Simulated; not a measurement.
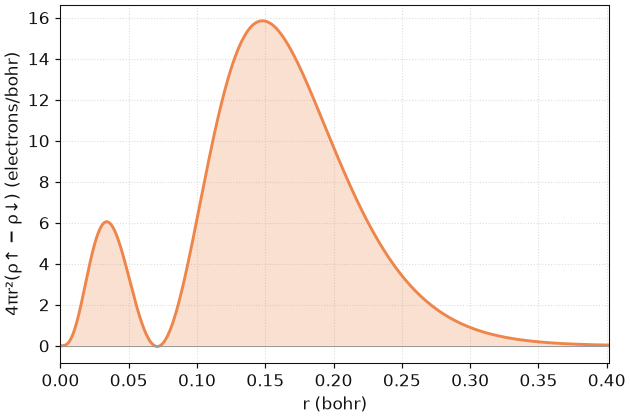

The polonium ion Po⁶⁸⁺ in the configuration [Ne] 3s2 3p4 (high spin). Level of theory: scalar-relativistic Kohn-Sham, r2SCAN, spin-polarised, spherical densities, finite nucleus. Computed with the in-house radial solver.

```
Z 84
configuration [Ne] 3s2 3p4
relativity scalar-relativistic
functional r2scan,r2scan
spin polarised
nucleus finite rms 5.5628 fm
c 137.035999084
```

The plot shows the radial spin density.

Question: What does the plot show?

Answer: The curve integrates to 2 unpaired electrons, held by 3p (+2). Its largest value, 15.8 electrons/bohr, lies near r = 0.15 bohr. Regions of the opposite sign are negligible.

Cost: the run behind this needed 0.09 s on one thread (processor not recorded).
